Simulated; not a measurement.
**Cd₂Hg₃Se₅: band-structure calculation (part 1 of 2)**

Cd₂Hg₃Se₅ (R3m, 10 atoms in the cell), computed with DFT PBE, scalar-relativistic, plane waves, PAW, no spin polarisation.

The structure was made by a generator, so it may or may not be a known phase.

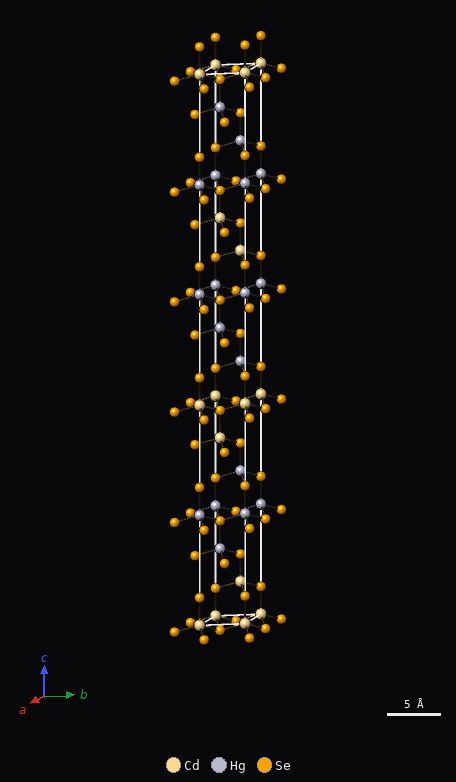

The structure (ball-and-stick view of the cell 3 times as large as that of the calculation, set on its symmetry axes, seen slightly off an axis; bonded neighbours outside the cell are drawn too). An atom can appear more than once, as a periodic image.

## Input
```yaml
crystal:
  lattice:
    - [2.2050812139, 1.2731042325, 17.984984069]
    - [-2.2050812139, 1.2731042325, 17.984984069]
    - [0.0, -2.5462084649, 17.984984069]
  atoms:
    - { symbol: Cd, position: [0.9997464841, 0.9997464841, 0.9997464841] }
    - { symbol: Cd, position: [0.6004553, 0.6004553, 0.6004553] }
    - { symbol: Hg, position: [0.20045693, 0.20045693, 0.20045693] }
    - { symbol: Hg, position: [0.8000235267, 0.8000235267, 0.8000235267] }
    - { symbol: Hg, position: [0.3994545374, 0.3994545374, 0.3994545374] }
    - { symbol: Se, position: [0.9499094918, 0.9499094918, 0.9499094918] }
    - { symbol: Se, position: [0.5506513733, 0.5506513733, 0.5506513733] }
    - { symbol: Se, position: [0.1502970426, 0.1502970426, 0.1502970426] }
    - { symbol: Se, position: [0.7498213191, 0.7498213191, 0.7498213191] }
    - { symbol: Se, position: [0.3491839951, 0.3491839951, 0.3491839951] }
basis:
  ecutwfc: 420
kpoints:
  mp_grid: { grid: [12, 12, 12] }
  band_path:
    path:
      - [[0.0, 0.0, 0.0], [-0.5, -0.5, -0.5], [-0.5, -0.17000721, -0.82999279]]
      - [[-0.17000721, 0.17000721, -0.5], [0.0, 0.0, -0.5], [0.0, 0.0, 0.0], [0.0, 0.3350036, -0.3350036]]
      - [[-0.3350036, 0.0, -0.6649964], [-0.5, 0.0, -0.5], [0.0, 0.0, 0.0]]
    npoints: 14
hamiltonian:
  xc: pbe
scf:
  occupations: { method: gaussian, width: 0.1 }
  n_extra_bands: 25
output:
  forces: true
  stress: true
  eigenvalues: true
  populations: true
  dos: { projected: true, de: 0.02, nscf_kmesh: { grid: [15, 15, 15] } }
  bader: true
  write_density: true
  write_potential: true
  elf: true
  volumetric_format: npy
```

Hardware: 4 threads of Intel Xeon @ 2.50GHz (Skylake/Cascade Lake), 189 GiB of memory available, shared host.

Command:
```bash
dft run input.yaml --threads 4 --pin off --max-ram 8192MiB --backend cpu --events-out ev --progress --plain --runs-dir out
```

## What the program printed
```
basis.fft_grid_basis auto: the FFT boxes are laid along the combinations [[1, -1, 0], [0, 1, 0], [0, -1, 1]] of the cell's own vectors, 4.410, 18.164 and 4.410 Å long. The dense box has 30×125×30 points. Along the cell's own vectors, as sized, it would have 125×125×125, 17.36 times as many. Of the 6 symmetry operations that the crystal satisfies within crystal.symmetry.tolerance (time reversal apart; of a slab, those that keep its plane) the dense box along the cell's own vectors carries 6, and the one as laid loses 4 of those. basis.fft_grid_basis: typed keeps the cell's own vectors: state it where this run's energies or levels are differenced outside the engine with another run's, or held beside a run that keeps those vectors. Those combinations have planes normal to reciprocal vector 3, as the cell's own vectors have. Each planar average written beside output.write_density, output.write_potential has a row for each plane of the box: 30. The volumetric files lie along those combinations, not along the cell's own vectors: a cube or XSF file states them, and fields.json those of NumPy files.
scf.n_extra_bands = 25 over 90 filled bands (N_el = 180.0): the run solves 115 bands
Engine: dft, x86_64-unknown-linux-gnu
Pseudopotentials: kind: paw
Pseudopotential: Cd, paw, valence charge 20, recommended cutoff 420 eV (normal), Cd.paw
Pseudopotential: Hg, paw, valence charge 20, recommended cutoff 420 eV (normal), Hg.paw
Pseudopotential: Se, paw, valence charge 16, recommended cutoff 420 eV (normal), Se.paw
Functional definition: PBE
  parameter kappa = 0.804
  parameter beta = 0.06672455060314922
  exchange = pbe_x(kappa = kappa, mu = beta*pi^2/3)
  correlation = pbe_c(beta = beta)
Crystal: 10 atoms, lattice volume = 302.935 Å³
Basis set: ecut = 420 eV, 5995 PW (Γ), FFT grids on a1−a2, a2, −a2+a3, exchange–correlation on 60×250×60 points (8 copies of the dense FFT grid, shifted against one another)
Bands: 115, of which v1, the nominal top of the filled ones, is band 90 counted from 1 (89 counted from 0)
Symmetry: 6 space group operations
Space group: R3m (ITA 160), of the structure as read, at distance tolerance 6.7e-5 Å
k-points: 189 of 1728 (time reversal used)
Non-local potential: Cd, projectors of the file, l = 0: 3, l = 1: 2, l = 2: 2, l = 3: 1
Non-local potential: Hg, projectors of the file, l = 0: 3, l = 1: 2, l = 2: 2, l = 3: 1
Non-local potential: Se, projectors of the file, l = 0: 2, l = 1: 2, l = 2: 3, l = 3: 1
PAW form: soft (Blöchl's): semilocal exchange-correlation on the pseudo side does not see the compensation charge
PAW one-centre angular grid: Cd, 590 points (default); XC on 64 Gauss nodes
PAW one-centre angular grid: Hg, 590 points (default); XC on 64 Gauss nodes
PAW one-centre angular grid: Se, 590 points (default); XC on 64 Gauss nodes
Initial density: superposition of atomic densities (neutral atoms: chi_scale 0, normalization atom), corrected by the library's trained network
Initial wavefunctions: pseudopotential atomic-orbital guess
Functional: x = pbe(κ = 0.804, μ = 0.2195149727645171), c = pbe(β = 0.06672455060314922)
SCF iter   1: F=—  HF=-85298.452942 eV  |F-HF|=—  |Δ(HF+E_count)|=         —  Δρ=1.26e-3  dr2=1.31e-2  ethr=1.77e-3  ⟨swp⟩=5.1  Hψ=73941  notcnv=0  defer=1638
preconditioner: auto → Resta (q_TF=auto, 2.502 Å⁻¹)  ε∞=3.8  [insulator: Δε(μ)=0.110 eV  Ē_g=12.074 eV  σ=0.100 eV  W_gap=0.54  n_scr=80 (ndim 8)  ℏωp=20.2 eV  f_vac=0.220  D(μ)=0.17/eV (n_scr^D=0)  ε∞_Penn≈3.8]
SCF iter   2: F=—  HF=-85298.454825 eV  |F-HF|=—  |Δ(HF+E_count)|=   1.88e-3  Δρ=6.64e-4  dr2=2.45e-3  ethr=7.27e-6  ⟨swp⟩=2.0  Hψ=33240  notcnv=0  defer=1889
preconditioner: auto → none  [metal: Δε(μ)=0.111 eV  Ē_g=12.069 eV  σ=0.100 eV  W_gap=0.50  n_scr=80 (ndim 8)  ℏωp=20.2 eV  f_vac=0.219  D(μ)=0.16/eV (n_scr^D=0)]
SCF iter   3: F=—  HF=-85298.456799 eV  |F-HF|=—  |Δ(HF+E_count)|=   1.97e-3  Δρ=5.18e-4  dr2=1.18e-2  ethr=1.36e-6  ⟨swp⟩=2.0  Hψ=28784  notcnv=0  defer=1889  recentre
SCF iter   4: F=—  HF=-85298.455320 eV  |F-HF|=—  |Δ(HF+E_count)|=   1.48e-3  Δρ=2.09e-4  dr2=5.91e-4  ethr=1.36e-6  ⟨swp⟩=2.0  Hψ=24314  notcnv=0  defer=1889
SCF iter   5: F=—  HF=-85298.455358 eV  |F-HF|=—  |Δ(HF+E_count)|=   3.79e-5  Δρ=9.58e-5  dr2=7.08e-5  ethr=3.29e-7  ⟨swp⟩=2.0  Hψ=20677  notcnv=0  defer=1889
SCF iter   6: F=—  HF=-85298.455173 eV  |F-HF|=—  |Δ(HF+E_count)|=   1.85e-4  Δρ=6.87e-5  dr2=1.88e-4  ethr=3.93e-8  ⟨swp⟩=2.0  Hψ=27998  notcnv=0  defer=1921
SCF iter   7: F=—  HF=-85298.455163 eV  |F-HF|=—  |Δ(HF+E_count)|=   1.02e-5  Δρ=2.32e-5  dr2=1.00e-5  ethr=3.93e-8  ⟨swp⟩=2.0  Hψ=23522  notcnv=0  defer=1924
SCF iter   8: F=—  HF=-85298.455163 eV  |F-HF|=—  |Δ(HF+E_count)|=   3.16e-8  Δρ=9.81e-6  dr2=4.18e-7  ethr=5.58e-9  ⟨swp⟩=2.0  Hψ=21290  notcnv=0  defer=1927
SCF iter   9: F=-85298.455164 eV  HF=-85298.455164 eV  |F-HF|=9.68e-8  |Δ(HF+E_count)|=   4.30e-7  Δρ=4.31e-6  dr2=4.48e-8  ethr=5.56e-11  ⟨swp⟩=15.9  Hψ=165920  notcnv=0
SCF 1 converged in 9 iterations: F = -85298.455164 eV  dr2 = 4.48e-8
  greatest PAW one-centre occupation: 1.000 electrons in one spin orbital (limit 2), on the Hg atom at site 3 (counted from 0), in its partial waves of l = 0
```

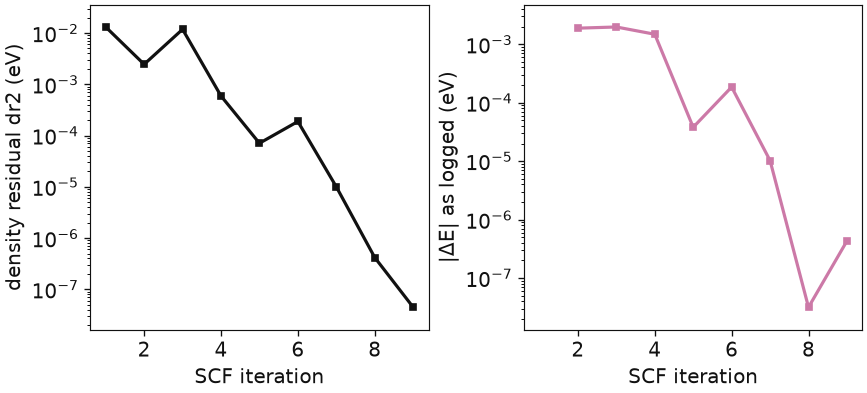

Convergence of the self-consistent field: density residual dr2 and size of the energy change against the SCF iteration. The residual falls unevenly and jumps up by a factor of two or more 2 times on the way down.

```
NSCF: frozen V_eff on 101 k-points
NSCF: frozen V_eff on 344 k-points
SCF converged after 9 iterations
Free energy (F): -85298.455164 eV
Harris-Foulkes:  -85298.455164 eV  (|F-HF|=9.68e-8)
Internal energy: -85298.454373 eV  (E = F + TS)
E sigma→0 (E₀):  -85298.454768 eV
Entropy (-TS):   -0.000791 eV (-0.079 meV/atom)
Fermi energy:    7.338644 eV
--- Per-component energies (eV) ---
  E_band       = -4552.294870
  E_kinetic    = 3406.107668
  E_local      = -30956.301470  (includes V_loc(G=0)·N_el)
  E_nonlocal   = -2690.844489
  E_hartree    = 14357.115101
  E_xc         = -1531.407454
  E_vxc        = -1715.082272  (∫ρ·V_xc dr)
  E_paw        = -47557.666200  (= ΣΔE_a)
  E_vpaw       = -1310.400564  (= ΣTr[D̂ρ^β])
  E_aug_tail   = -0.000194  (compensation charges beyond the density's cutoff)
  E_ewald      = -20325.457335
  E_smearing   = -0.000791  (= −TS)
  E_closure    = -0.000000  (closes the sum)
  Σ components = -85298.455164   (vs F -85298.455164, Δ=0.00e0)
--- Forces (eV/Å), atoms counted from 1 ---
  atom   1  Cd     0.00000000     0.00000000     0.00087482
  atom   2  Cd     0.00000000     0.00000000     0.00006208
  atom   3  Hg     0.00000000     0.00000000     0.00034504
  atom   4  Hg     0.00000000     0.00000000     0.00046417
  atom   5  Hg     0.00000000     0.00000000     0.00075564
  atom   6  Se     0.00000000    -0.00000000    -0.00019497
  atom   7  Se     0.00000000    -0.00000000    -0.00213738
  atom   8  Se     0.00000000    -0.00000000    -0.00073049
  atom   9  Se     0.00000000    -0.00000000    -0.00089909
  atom  10  Se     0.00000000     0.00000000     0.00142937
  max |Σ_I F_I| component: 3.08e-5 eV/Å
--- Stress (GPa, compression-positive) ---
       -0.001837       0.000000       0.000000
        0.000000      -0.001837       0.000000
        0.000000       0.000000       0.000544
  P = ⅓ Tr σ = -0.0010 GPa (-0.010 kbar)
--- Band table (eV; the first three rows and the last of 189) ---
  k-point 0: bands = ["-106.8300", "-106.8274", "-106.8199", "-94.5991", "-94.5918", "-55.6695", "-55.6659", "-55.6659", "-55.6603", "-55.6597", "-55.6597", "-55.2979", "-55.2979", "-55.2976", "-55.2970", "-55.2950", "-55.2950", "-55.2897", "-55.2897", "-55.2853", "-39.9293", "-39.9293", "-39.9291", "-39.9269", "-39.9269", "-39.9233", "-39.9225", "-39.9225", "-39.9203", "-39.9203", "-39.8544", "-39.8544", "-39.8323", "-39.8323", "-39.8271", "-39.7010", "-39.6933", "-39.6933", "-39.6758", "-39.6758", "-39.6220", "-39.6220", "-39.6204", "-39.6185", "-39.6185", "-5.5255", "-5.3907", "-5.3087", "-5.1788", "-5.0802", "-0.7899", "-0.7899", "-0.7487", "-0.7487", "-0.7268", "-0.5101", "-0.5101", "-0.4921", "-0.4921", "-0.4693", "0.6657", "0.6657", "0.6811", "0.7291", "0.7291", "0.7704", "0.7704", "0.9044", "1.2357", "1.2451", "1.2451", "1.2504", "1.2504", "1.2695", "1.2695", "2.7639", "3.1818", "4.7634", "4.9161", "6.3367", "6.3367", "6.5376", "6.5376", "6.7326", "6.7907", "6.7907", "6.9771", "6.9771", "7.1887", "7.2607", "7.2607", "8.2858", "8.4299", "8.7584", "9.1247", "12.5407", "12.5801", "12.8916", "12.8916", "12.9155", "13.2673", "13.2673", "13.2872", "13.2872", "13.4696", "13.4696", "13.6403", "13.6403", "13.7164", "13.8331", "15.9442", "16.5160", "16.5680", "17.0559", "17.1317"]
```

Cost: the PBE single point behind this (10 atoms in its input) took 17 min of wall time on 4 threads of Intel Xeon at 2.5 GHz (Skylake/Cascade Lake). The machine was shared, and the program was a development build.
